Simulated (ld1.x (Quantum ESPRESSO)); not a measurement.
# Pseudopotential generation for tungsten: TM, PBEsol

Task: generate the file, and judge it by its errors in other configurations, its logarithmic derivatives, its ghosts and its cutoff.

Method: ld1.x (Quantum ESPRESSO) 7.5, PBEsol, scalar-relativistic.

## 1. Starting point

Typed settings, in words:

```json
{"element": "tungsten (W, Z = 74)", "type": "norm-conserving Troullier–Martins (Kleinman–Bylander form)", "frozen core": "[Kr] 4d10", "valence charge": "28", "reference configuration": "4f14 5s2 5p6 5d4 6s2 6p0", "partial waves": "5s (bound): rc 1.35 bohr; 5p (bound): rc 1.10 bohr; 5d (bound): rc 2.55 bohr; 4f (bound): rc 0.90 bohr", "occupied shells without a wave": "6s", "local potential": "all-electron potential smoothed inside 1.40 bohr (lloc = -1)", "core correction": "not asked for"}
```

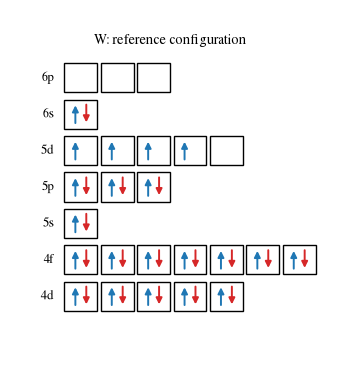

The outer shells as boxes. The arrows follow Hund's rule for the drawing; the calculation itself is spin-unpolarised.

The nodes and maxima of the atom's own shells, from an earlier all-electron run, set the scale for the radii.

All-electron outer shells of the reference configuration (PBEsol, scalar-relativistic, ld1.x):

```csv
shell,level (eV),outermost node (bohr),outermost maximum (bohr)
4p,-423.29,0.24,0.44
4d,-238.27,0.22,0.45
5s,-79.11,0.53,0.96
5p,-43.22,0.57,1.09
4f,-33.24,–,0.43
6s,-5.75,1.28,2.64
5d,-4.51,0.63,1.49
6p,-1.33,1.54,3.70
```

## 2. Generating the potential

File W.in:

```
 &input
   title='W', zed=74., rel=1, dft='PBESOL', iswitch=3,
   config='[Xe] 4f14 5d4 6s2 6p0',
   nld=4, rlderiv=2.75, eminld=-8.0, emaxld=5.0, deld=0.04
 /
 &inputp
   pseudotype=2, tm=.true., lloc=-1, rcloc=1.40,
   nlcc=.false.,
   file_pseudopw='W.UPF', file_wfcaegen='ae.wfc', file_wfcncgen='nc.wfc', file_beta='beta', file_chi='chi'
 /
4
5S  1  0   2.00   0.00  1.35  1.35  0.0
5P  2  1   6.00   0.00  1.10  1.10  0.0
5D  3  2   4.00   0.00  2.55  2.55  0.0
4F  4  3  14.00   0.00  0.90  0.90  0.0
 &test
   configts(1)='4f14 5s2 5p6 5d4 6s2 6p0'
 /
```

Launch:

```bash
$ ld1.x < W.in > W.out
```

The output, W.out (without the banner and most projector matrices):

```text
     Program LD1 v.7.5
     --------------------------- All-electron run ----------------------------

     W
     scalar relativistic calculation

     atomic number is 74.00
     dft =PBESOL   lsd =0 sic =0 latt =0  beta=0.20 tr2=1.0E-14
     Exchange-correlation= PBESOL
                           (   1   4  10   8   0   0   0)
     mesh =1273 r(mesh) =  99.08072 a.u. xmin = -7.00 dx = 0.01250
     1 Ry =  13.60569312 eV, c = 137.03599908

     n l     nl                  e(Ry)          e(Ha)          e(eV)
     1 0     1S 1( 2.00)     -5106.1401     -2553.0700    -69472.5750
     2 0     2S 1( 2.00)      -881.3270      -440.6635    -11991.0646
     2 1     2P 1( 6.00)      -770.7920      -385.3960    -10487.1593
     3 0     3S 1( 2.00)      -202.9587      -101.4793     -2761.3933
     3 1     3P 1( 6.00)      -170.2322       -85.1161     -2316.1277
     4 0     4S 1( 2.00)       -41.8458       -20.9229      -569.3409
     4 1     4P 1( 6.00)       -31.1112       -15.5556      -423.2890
     3 2     3D 1(10.00)      -132.5923       -66.2962     -1804.0105
     5 0     5S 1( 2.00)        -5.8143        -2.9071       -79.1074
     5 1     5P 1( 6.00)        -3.1767        -1.5883       -43.2212
     4 2     4D 1(10.00)       -17.5123        -8.7561      -238.2667
     4 3     4F 1(14.00)        -2.4430        -1.2215       -33.2382
     5 2     5D 1( 4.00)        -0.3316        -0.1658        -4.5117
     6 0     6S 1( 2.00)        -0.4223        -0.2112        -5.7458
     6 1     6P 1( 0.00)        -0.0979        -0.0489        -1.3315

     final scf error:  2.3E-15 reached in  33 iterations

     Etot =  -32275.537659 Ry,  -16137.768830 Ha, -439131.060773 eV

     Ekin =   35567.121355 Ry,   17783.560677 Ha,  483915.338421 eV
     Encl =  -79818.466412 Ry,  -39909.233206 Ha,-1085985.559546 eV
     Eh   =   12611.683664 Ry,    6305.841832 Ha,  171590.697692 eV
     Exc  =    -635.876266 Ry,    -317.938133 Ha,   -8651.537340 eV

     normalization and overlap integrals

     s(1S/1S) =  1.000000  <r> =   0.0183  <r2> =    0.0005  r(max) =   0.0115
     s(2S/2S) =  1.000000  <r> =   0.0776  <r2> =    0.0071  r(max) =   0.0653
     s(2P/2P) =  1.000000  <r> =   0.0694  <r2> =    0.0059  r(max) =   0.0541
     s(3S/3S) =  1.000000  <r> =   0.2011  <r2> =    0.0462  r(max) =   0.1842
     s(3P/3P) =  1.000000  <r> =   0.2014  <r2> =    0.0470  r(max) =   0.1842
     s(4S/4S) =  1.000000  <r> =   0.4496  <r2> =    0.2282  r(max) =   0.4204
     s(4P/4P) =  1.000000  <r> =   0.4781  <r2> =    0.2601  r(max) =   0.4419
     s(3D/3D) =  1.000000  <r> =   0.1824  <r2> =    0.0390  r(max) =   0.1490
     s(5S/5S) =  1.000000  <r> =   1.0667  <r2> =    1.2791  r(max) =   0.9593
     s(5P/5P) =  1.000000  <r> =   1.2493  <r2> =    1.7719  r(max) =   1.0870
     s(4D/4D) =  1.000000  <r> =   0.5115  <r2> =    0.3032  r(max) =   0.4531
     s(4F/4F) =  1.000000  <r> =   0.6078  <r2> =    0.4646  r(max) =   0.4310
     s(5D/5D) =  1.000000  <r> =   2.0716  <r2> =    5.2601  r(max) =   1.4858
     s(6S/6S) =  1.000000  <r> =   3.1621  <r2> =   11.4190  r(max) =   2.6404
     s(6P/6P) =  1.000000  <r> =   4.7859  <r2> =   27.0086  r(max) =   3.7004

     ------------------------ End of All-electron run ------------------------

     --------------------- Generating NC pseudopotential ---------------------

      Generating local potential from pseudized AE potential:
      Matching radius rcloc =   1.4000

      Local pseudo, rcloc= 1.413 Estimated cut-off energy=    12.56 Ry

      Wfc   5S  rcut= 1.344  Using Troullier-Martins method

      Wfc   5P  rcut= 1.101  Using Troullier-Martins method

      Wfc   5D  rcut= 2.575  Using Troullier-Martins method

      Wfc   4F  rcut= 0.901  Using Troullier-Martins method

     ------------------- End of pseudopotential generation -------------------

     [... the all-electron block is printed once more ...]


     Computing logarithmic derivative in   2.75855

       Warning: n=4, l=3 expected 0 nodes, found 1
       Setting wfc to zero for this iteration
       (This warning will only be printed once per wavefunction)

     Message from routine run_pseudo:
     Warning: convergence not achieved
     Computing logarithmic derivative in   2.75855
     Computing the partial wave expansion
     R is outside the sphere for l=    0 j= 0.00
     R is outside the sphere for l=    1 j= 0.00
     R is outside the sphere for l=    2 j= 0.00
     R is outside the sphere for l=    3 j= 0.00

     ---------------------- Testing the pseudopotential ----------------------

     W
     scalar relativistic calculation

     atomic number is 74.00   valence charge is 28.00
     dft =PBESOL   lsd =0 sic =0 latt =0  beta=0.20 tr2=1.0E-14
     mesh =1273 r(mesh) =  99.08072 xmin = -7.00 dx = 0.01250

     n l     nl             e AE (Ry)        e PS (Ry)    De AE-PS (Ry)
     4 3     4F   1(14.00)       -2.44296       -2.44296       -0.00000
     1 0     5S   1( 2.00)       -5.81428       -5.81431        0.00003
     2 1     5P   1( 6.00)       -3.17670       -3.17674        0.00004
     3 2     5D   1( 4.00)       -0.33160       -0.33160        0.00000
     2 0     6S   1( 2.00)       -0.42231       -0.44096        0.01866  !
     3 1     6P   1( 0.00)       -0.09787       -0.09904        0.00118

     eps = 8.9E-13  iter =201

     Etot =  -32275.537659 Ry,  -16137.768830 Ha, -439131.060773 eV
     Etotps =  -728.748469 Ry,    -364.374234 Ha,   -9915.128028 eV

     Ekin =     848.675836 Ry,     424.337918 Ha,   11546.822982 eV
     Encl =   -1653.391670 Ry,    -826.695835 Ha,  -22495.539668 eV
     Ehrt =     679.267758 Ry,     339.633879 Ha,    9241.908660 eV
     Ecxc =     -56.386201 Ry,     -28.193100 Ha,    -767.173344 eV
     Epseu=    -546.914192 Ry,    -273.457096 Ha,   -7441.146658 eV

     ---------------------- End of pseudopotential test ----------------------
```

Run time: 4.2 s. Hardware: 1 thread, shared host. This counts the later configuration tests of the new file too.

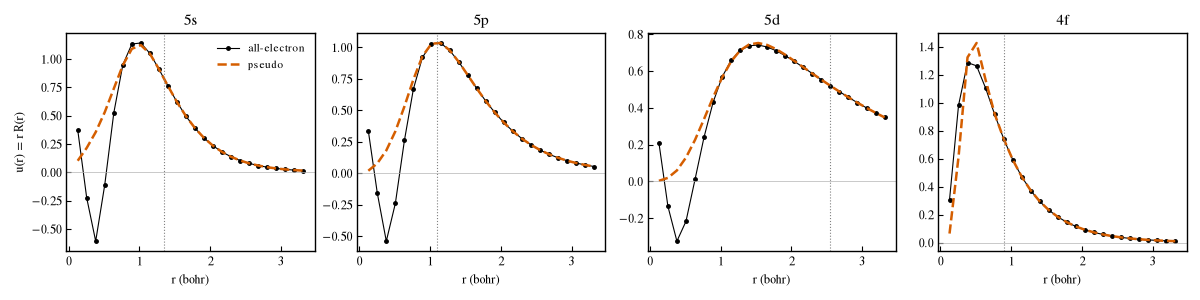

Bound waves of the atom and their pseudo partners (5s, 5p, 5d, 4f), with the matching radii dotted. The curves join 26 sampled radii, too few to resolve the innermost nodes.

## 3. Transferability test

File W.test.in:

```
 &input
   title='W', zed=74., rel=1, dft='PBESOL', iswitch=2,
   config='[Xe] 4f14 5d4 6s2 6p0'
 /
 &test
   file_pseudo='W.UPF', nconf=8,
   configts(1)='4f14 5s2 5p6 5d4 6s2 6p0',
   configts(2)='4f14 5s2 5p6 5d4 6s1 6p0',
   configts(3)='4f14 5s2 5p6 5d4 6s0 6p0',
   configts(4)='4f14 5s2 5p6 5d3 6s0 6p0',
   configts(5)='4f14 5s2 5p5 5d4 6s2 6p0',
   configts(6)='4f14 5s2 5p6 5d2 6s0 6p0',
   configts(7)='4f14 5s2 5p6 5d3 6s2 6p1',
   configts(8)='4f14 5s2 5p6 5d4 6s1.5 6p0'
 /
```

Launch:

```bash
$ ld1.x < W.test.in > W.test.out
```

W.test.out, the pseudopotential blocks, each with the warnings that came before it:

```text
     Warning: convergence not achieved
     Warning: n=4, l=3 expected 0 nodes, found 1
     ---------------------- Testing the pseudopotential ----------------------

     W
     scalar relativistic calculation

     atomic number is 74.00   valence charge is 28.00
     dft =PBESOL   lsd =0 sic =0 latt =0  beta=0.20 tr2=1.0E-14
     mesh =1273 r(mesh) =  99.08072 xmin = -7.00 dx = 0.01250

     n l     nl             e AE (Ry)        e PS (Ry)    De AE-PS (Ry)
     4 3     4F   1(14.00)       -2.44296       -2.44296       -0.00000
     1 0     5S   1( 2.00)       -5.81428       -5.81431        0.00003
     2 1     5P   1( 6.00)       -3.17670       -3.17674        0.00004
     3 2     5D   1( 4.00)       -0.33160       -0.33160        0.00000
     2 0     6S   1( 2.00)       -0.42231       -0.44096        0.01866  !
     3 1     6P   1( 0.00)       -0.09787       -0.09904        0.00118

     eps = 1.3E-11  iter =201

     Etot =  -32275.537659 Ry,  -16137.768830 Ha, -439131.060774 eV
     Etotps =  -728.748469 Ry,    -364.374234 Ha,   -9915.128029 eV

     Ekin =     848.675836 Ry,     424.337918 Ha,   11546.822982 eV
     Encl =   -1653.391670 Ry,    -826.695835 Ha,  -22495.539669 eV
     Ehrt =     679.267758 Ry,     339.633879 Ha,    9241.908661 eV
     Ecxc =     -56.386201 Ry,     -28.193100 Ha,    -767.173344 eV
     Epseu=    -546.914192 Ry,    -273.457096 Ha,   -7441.146659 eV

     ---------------------- End of pseudopotential test ----------------------

     Warning: convergence not achieved
     ---------------------- Testing the pseudopotential ----------------------

     W
     [...]
     n l     nl             e AE (Ry)        e PS (Ry)    De AE-PS (Ry)
     4 3     4F   1(14.00)       -2.99442       -3.01558        0.02115  !
     1 0     5S   1( 2.00)       -6.36615       -6.37935        0.01320  !
     2 1     5P   1( 6.00)       -3.73018       -3.74167        0.01149  !
     3 2     5D   1( 4.00)       -0.86540       -0.87376        0.00836  !
     2 0     6S   1( 1.00)       -0.89848       -0.92709        0.02861  !
     3 1     6P   1( 0.00)       -0.49824       -0.50386        0.00562  !

     eps = 3.5E-11  iter =201

     Etot =  -32274.881712 Ry,  -16137.440856 Ha, -439122.136148 eV
     Etotps =  -728.068886 Ry,    -364.034443 Ha,   -9905.881836 eV
     dEtot_ae =       0.655948 Ry
     dEtot_ps =       0.679583 Ry,   Delta E=      -0.023635 Ry

     [...]
     ---------------------- End of pseudopotential test ----------------------

     Warning: convergence not achieved
     ---------------------- Testing the pseudopotential ----------------------

     W
     [...]
     n l     nl             e AE (Ry)        e PS (Ry)    De AE-PS (Ry)
     4 3     4F   1(14.00)       -3.62544       -3.67691        0.05146  !
     1 0     5S   1( 2.00)       -6.99639       -7.02795        0.03156  !
     2 1     5P   1( 6.00)       -4.36014       -4.38727        0.02713  !
     3 2     5D   1( 4.00)       -1.46302       -1.48269        0.01967  !
     2 0     6S   1( 0.00)       -1.41469       -1.45725        0.04255  !
     3 1     6P   1( 0.00)       -0.94600       -0.95874        0.01275  !

     eps = 1.2E-12  iter =201

     Etot =  -32273.728137 Ry,  -16136.864069 Ha, -439106.440968 eV
     Etotps =  -726.879796 Ry,    -363.439898 Ha,   -9889.703442 eV
     dEtot_ae =       1.809522 Ry
     dEtot_ps =       1.868673 Ry,   Delta E=      -0.059150 Ry

     [...]
     ---------------------- End of pseudopotential test ----------------------

     Warning: convergence not achieved
     ---------------------- Testing the pseudopotential ----------------------

     W
     [...]
     n l     nl             e AE (Ry)        e PS (Ry)    De AE-PS (Ry)
     4 3     4F   1(14.00)       -4.57874       -4.62689        0.04815  !
     1 0     5S   1( 2.00)       -7.93830       -7.97204        0.03374  !
     2 1     5P   1( 6.00)       -5.28153       -5.31179        0.03026  !
     3 2     5D   1( 3.00)       -2.28777       -2.31041        0.02264  !
     2 0     6S   1( 0.00)       -2.07446       -2.13189        0.05743  !
     3 1     6P   1( 0.00)       -1.51670       -1.53451        0.01781  !

     eps = 1.6E-10  iter =201

     Etot =  -32271.861003 Ry,  -16135.930502 Ha, -439081.037318 eV
     Etotps =  -724.991047 Ry,    -362.495523 Ha,   -9864.005699 eV
     dEtot_ae =       3.676656 Ry
     dEtot_ps =       3.757422 Ry,   Delta E=      -0.080766 Ry

     [...]
     ---------------------- End of pseudopotential test ----------------------

     Warning: convergence not achieved
     ---------------------- Testing the pseudopotential ----------------------

     W
     [...]
     n l     nl             e AE (Ry)        e PS (Ry)    De AE-PS (Ry)
     4 3     4F   1(14.00)       -3.41467       -3.40066       -0.01401  !
     1 0     5S   1( 2.00)       -6.73457       -6.73108       -0.00349
     2 1     5P   1( 5.00)       -4.05798       -4.05602       -0.00196
     3 2     5D   1( 4.00)       -1.07543       -1.07281       -0.00262
     2 0     6S   1( 2.00)       -0.99401       -1.02390        0.02989  !
     3 1     6P   1( 0.00)       -0.55219       -0.55514        0.00295

     eps = 5.8E-13  iter =201

     Etot =  -32271.938004 Ry,  -16135.969002 Ha, -439082.084970 eV
     Etotps =  -725.145664 Ry,    -362.572832 Ha,   -9866.109372 eV
     dEtot_ae =       3.599655 Ry
     dEtot_ps =       3.602805 Ry,   Delta E=      -0.003150 Ry

     [...]
     ---------------------- End of pseudopotential test ----------------------

     Warning: convergence not achieved
     ---------------------- Testing the pseudopotential ----------------------

     W
     [...]
     n l     nl             e AE (Ry)        e PS (Ry)    De AE-PS (Ry)
     4 3     4F   1(14.00)       -5.64199       -5.68116        0.03917  !
     1 0     5S   1( 2.00)       -8.98106       -9.01425        0.03319  !
     2 1     5P   1( 6.00)       -6.29630       -6.32751        0.03122  !
     3 2     5D   1( 2.00)       -3.19842       -3.22177        0.02335  !
     2 0     6S   1( 0.00)       -2.79641       -2.87212        0.07571  !
     3 1     6P   1( 0.00)       -2.15348       -2.17686        0.02338  !

     eps = 1.0E-10  iter =201

     Etot =  -32269.124898 Ry,  -16134.562449 Ha, -439043.810706 eV
     Etotps =  -722.231158 Ry,    -361.115579 Ha,   -9826.455505 eV
     dEtot_ae =       6.412762 Ry
     dEtot_ps =       6.517310 Ry,   Delta E=      -0.104549 Ry

     [...]
     ---------------------- End of pseudopotential test ----------------------

     Warning: convergence not achieved
     ---------------------- Testing the pseudopotential ----------------------

     W
     [...]
     n l     nl             e AE (Ry)        e PS (Ry)    De AE-PS (Ry)
     4 3     4F   1(14.00)       -2.73815       -2.72364       -0.01450  !
     1 0     5S   1( 2.00)       -6.10463       -6.09877       -0.00586  !
     2 1     5P   1( 6.00)       -3.45381       -3.44995       -0.00386
     3 2     5D   1( 3.00)       -0.54112       -0.53901       -0.00211
     2 0     6S   1( 2.00)       -0.54702       -0.56969        0.02267  !
     3 1     6P   1( 1.00)       -0.17474       -0.17682        0.00208

     eps = 1.8E-11  iter =201

     Etot =  -32275.238864 Ry,  -16137.619432 Ha, -439126.995461 eV
     Etotps =  -728.452434 Ry,    -364.226217 Ha,   -9911.100278 eV
     dEtot_ae =       0.298795 Ry
     dEtot_ps =       0.296034 Ry,   Delta E=       0.002761 Ry

     [...]
     ---------------------- End of pseudopotential test ----------------------

     Warning: convergence not achieved
     ---------------------- Testing the pseudopotential ----------------------

     W
     [...]
     n l     nl             e AE (Ry)        e PS (Ry)    De AE-PS (Ry)
     4 3     4F   1(14.00)       -2.70755       -2.71721        0.00966  !
     1 0     5S   1( 2.00)       -6.07921       -6.08531        0.00610  !
     2 1     5P   1( 6.00)       -3.44263       -3.44799        0.00536  !
     3 2     5D   1( 4.00)       -0.58928       -0.59319        0.00392
     2 0     6S   1( 1.50)       -0.65408       -0.67736        0.02329  !
     3 1     6P   1( 0.00)       -0.29006       -0.29322        0.00316

     eps = 2.2E-11  iter =201

     Etot =  -32275.269254 Ry,  -16137.634627 Ha, -439127.408937 eV
     Etotps =  -728.469505 Ry,    -364.234753 Ha,   -9911.332535 eV
     dEtot_ae =       0.268405 Ry
     dEtot_ps =       0.278964 Ry,   Delta E=      -0.010559 Ry

     [...]
     ---------------------- End of pseudopotential test ----------------------
```

Excitation and ionisation energies from 4f14 5s2 5p6 5d4 6s2 6p0, with the error of the potential. A star marks tests that logged a warning.

| valence configuration | charge | ΔE all-electron (eV) | error AE − PS (meV) |
| --- | --- | --- | --- |
| 4f14 5s2 5p6 5d4 6s1 6p0 * | +1 | 8.925 | -322 |
| 4f14 5s2 5p6 5d4 6s0 6p0 * | +2 | 24.620 | -805 |
| 4f14 5s2 5p6 5d3 6s0 6p0 * | +3 | 50.023 | -1099 |
| 4f14 5s2 5p5 5d4 6s2 6p0 * | +1 | 48.976 | -43 |
| 4f14 5s2 5p6 5d2 6s0 6p0 * | +4 | 87.250 | -1422 |
| 4f14 5s2 5p6 5d3 6s2 6p1 * | 0 | 4.065 | +38 |
| 4f14 5s2 5p6 5d4 6s1.5 6p0 * | +0.5 | 3.652 | -144 |

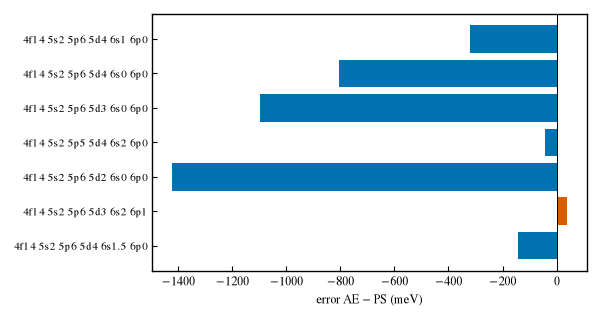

Error of the potential in each test configuration.

## 4. Logarithmic derivatives

Taken from the files of the generation run. The phase is arctan(r·u′/u) with u = r·R, unwrapped, with energies in Ry. A pole is an energy at which the radial function vanishes at the test radius. The pseudo phase is shifted by a multiple of π to meet the all-electron one at the reference energy. Levels narrower than the energy grid can be missing from the poles. The last column is the largest difference on the grid between −1 and +1 Ry.

```tsv
channel	radius (bohr)	reference (Ry)	poles AE	poles PS	window around the reference with phases within 0.05 rad (Ry)	largest difference near zero (rad)
s	2.76	-5.81	-5.82, 1.74	-5.82, 1.47	below -0.8	0.122
p	2.76	-3.18	-3.12, 3.29	-3.12, 3.19	the whole range	0.037
d	2.76	-0.33	0.17	0.18	the whole range	0.001
f	2.76	-2.44	-2.46, 3.51	-2.46, 3.66	below 1.4	0.010
```

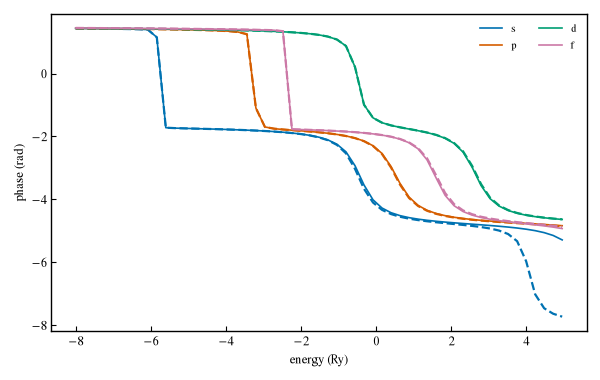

Phases by channel: all-electron solid, pseudo dashed.

## 5. Plane-wave convergence, by spherical Bessel functions

A separate test, outside the generator: the pseudo-atom's Hamiltonian at the reference potential is diagonalised in spherical Bessel functions j_l(qr) that vanish at 20 bohr, with q² up to the cutoff.

Even at 400 Ry an occupied level stays 10 mRy from its reference, so no cutoffs are read. The ghost test is not conclusive.

## 6. Results

| quantity | value |
| --- | --- |
| cutoffs | not determined |
| bound ghosts | not determined |
| largest miss of a reference level | 254 meV (6s) |
| largest test error (AE − PS) | -1422 meV, for 4f14 5s2 5p6 5d2 6s0 6p0 (one of 8 tests with a warning) |
| largest phase difference near zero energy, channels read | 0.122 rad |

**Reading.** Already in the reference configuration the 6s level is off by 254 meV; it has no partial wave or projector of its own. By total energies transferability is poor: the largest error is 1422 meV on 87.3 eV, for 4f14 5s2 5p6 5d2 6s0 6p0. That test lies far up in energy; among those under 40 eV, nearer to bonding, the largest error is 805 meV. Even at 400 Ry an occupied level stays 10 mRy from its reference, so no cutoffs are read. Ghosts could not be judged. Near zero energy the largest phase difference among the channels read is 0.12 rad, in the s channel. These are tests on the free atom; a crystal test is still owed.
